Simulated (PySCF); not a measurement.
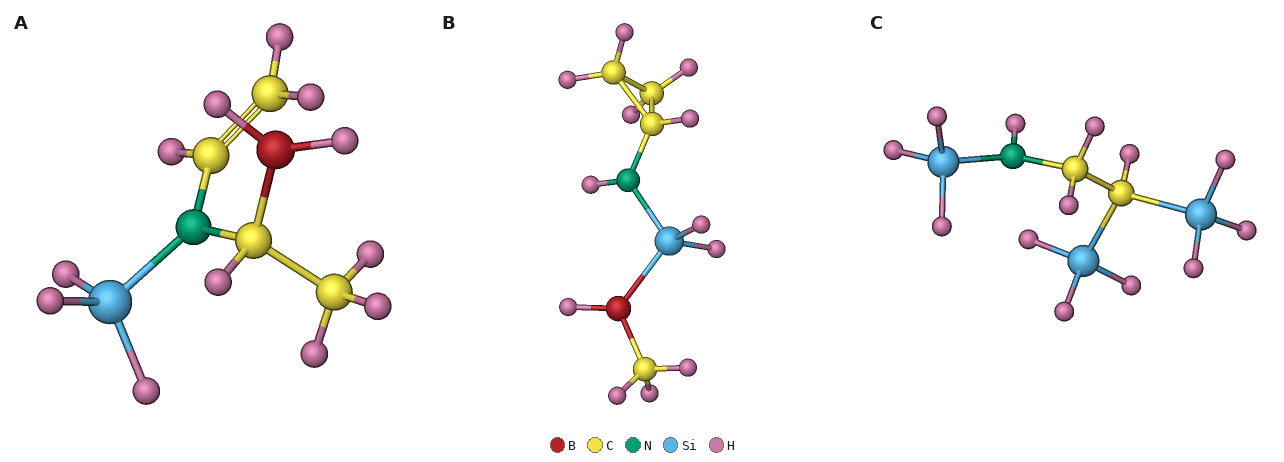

The picture comes from a calculation with PySCF.

```xyz
19
charge 0, multiplicity 1
B     0.0496   -1.5684    1.1265
C    -0.6770   -0.3015    0.4871
C    -1.6306   -0.6259   -0.6698
N     0.2912    0.7060    0.0390
Si   -0.0447    2.3799    0.3035
C     1.3967    0.2192   -0.6012
C     1.7184   -1.0657   -0.7072
H     0.8538   -1.3895    1.9580
H    -0.4449   -2.6258    1.0201
H    -1.2710    0.1739    1.2796
H    -2.1148    0.2789   -1.0336
H    -1.0798   -1.0725   -1.4947
H    -2.3960   -1.3253   -0.3439
H    -1.3294    2.7439   -0.3068
H    -0.1168    2.6220    1.7491
H     1.0500    3.1229   -0.3148
H     2.0327    0.9796   -1.0333
H     2.6201   -1.4008   -1.1834
H     1.0827   -1.8414   -0.2817
```

Question: Which picture belongs to the input above?

Answer: A. The file holds C4H12BNSi, `B[C@H](C)N([SiH3])C=C`.

Cost: 3 timed runs behind this (inputs of 19 atoms) took 74 to 97 s of wall time each, on one thread of Intel Xeon at 2.7 GHz. The hosts were shared with other jobs.
